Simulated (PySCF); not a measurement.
System: C₈H₈MoO₄ (trans-Mo(C2H4)2(CO)4).

```json
{"atom": "Mo", "x (Å)": "-0.0097", "y (Å)": "0.0007", "z (Å)": "0.0040"}
{"atom": "C", "x (Å)": "-0.0233", "y (Å)": "0.6925", "z (Å)": "2.2088"}
{"atom": "C", "x (Å)": "0.0023", "y (Å)": "-0.7134", "z (Å)": "2.2014"}
{"atom": "H", "x (Å)": "0.8857", "y (Å)": "1.2492", "z (Å)": "2.4518"}
{"atom": "H", "x (Å)": "-0.9527", "y (Å)": "1.2159", "z (Å)": "2.4503"}
{"atom": "H", "x (Å)": "-0.9069", "y (Å)": "-1.2724", "z (Å)": "2.4390"}
{"atom": "H", "x (Å)": "0.9318", "y (Å)": "-1.2381", "z (Å)": "2.4390"}
{"atom": "C", "x (Å)": "-0.7113", "y (Å)": "0.0022", "z (Å)": "-2.1989"}
{"atom": "C", "x (Å)": "0.6946", "y (Å)": "0.0280", "z (Å)": "-2.1966"}
{"atom": "H", "x (Å)": "-1.2343", "y (Å)": "-0.9265", "z (Å)": "-2.4435"}
{"atom": "H", "x (Å)": "-1.2699", "y (Å)": "0.9129", "z (Å)": "-2.4322"}
{"atom": "H", "x (Å)": "1.2196", "y (Å)": "0.9585", "z (Å)": "-2.4300"}
{"atom": "H", "x (Å)": "1.2515", "y (Å)": "-0.8802", "z (Å)": "-2.4433"}
{"atom": "C", "x (Å)": "2.0272", "y (Å)": "0.0342", "z (Å)": "0.1135"}
{"atom": "O", "x (Å)": "3.1698", "y (Å)": "0.0511", "z (Å)": "0.1723"}
{"atom": "C", "x (Å)": "-2.0468", "y (Å)": "-0.0404", "z (Å)": "0.1117"}
{"atom": "O", "x (Å)": "-3.1892", "y (Å)": "-0.0654", "z (Å)": "0.1690"}
{"atom": "C", "x (Å)": "-0.0451", "y (Å)": "2.0383", "z (Å)": "-0.0930"}
{"atom": "O", "x (Å)": "-0.0633", "y (Å)": "3.1812", "z (Å)": "-0.1448"}
{"atom": "C", "x (Å)": "0.0299", "y (Å)": "-2.0354", "z (Å)": "-0.1195"}
{"atom": "O", "x (Å)": "0.0533", "y (Å)": "-3.1772", "z (Å)": "-0.1887"}
```

Geometry: PBE0-D3(BJ)/def2-SVP; core potentials replace the inner electrons of Mo.

Theory: PySCF, B3LYP/def2-SVPD, SCF density, gas phase, scalar-relativistic core potentials on the heavy atoms.

What can the converged electron density and electron localisation function tell about the bonding?

Answer. C–O (1.14 Å): the density is about 3.9 e/Å³ at the midpoint; the ELF peaks at about 0.90 between the atoms: a short, multiple covalent bond.
C–C (1.41 Å): the density is about 2 e/Å³ at the midpoint; the ELF peaks at about 0.95 between the atoms (localised, covalent bonding).
C–Mo (2.04 Å): ρ is about 0.76 e/Å³ halfway; the ELF peaks at about 0.95 in the valence shell of C, 0.6 Å from its nucleus, and is about 0.20 at the midpoint.
C–Mo (2.31 Å): ρ is about 0.48 e/Å³ halfway; the ELF peaks at about 0.80 in the valence shell of C, 0.7 Å from its nucleus, and is about 0.25 at the midpoint.

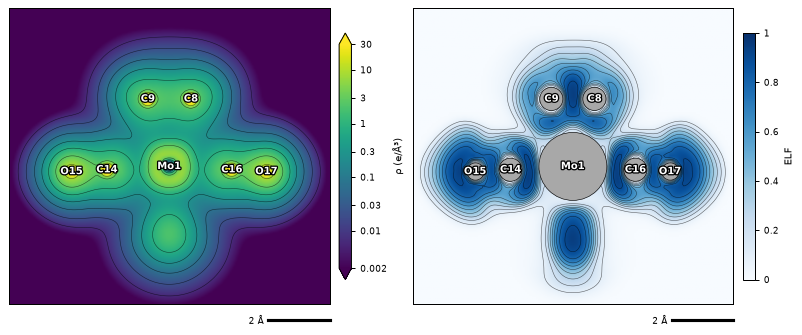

Computed electron density and electron localisation function on the plane of atoms Mo1, C9 and C8, in this order. Grey discs cover the atomic cores in the ELF map. 

Time and hardware: the TDDFT B3LYP/def2-SVPD run behind this (21 atoms in its input) took 97 s on 2 threads of Intel Xeon 6975P-C, with a peak memory of 2.4 GiB. The host was shared with other jobs, which can slow a run.
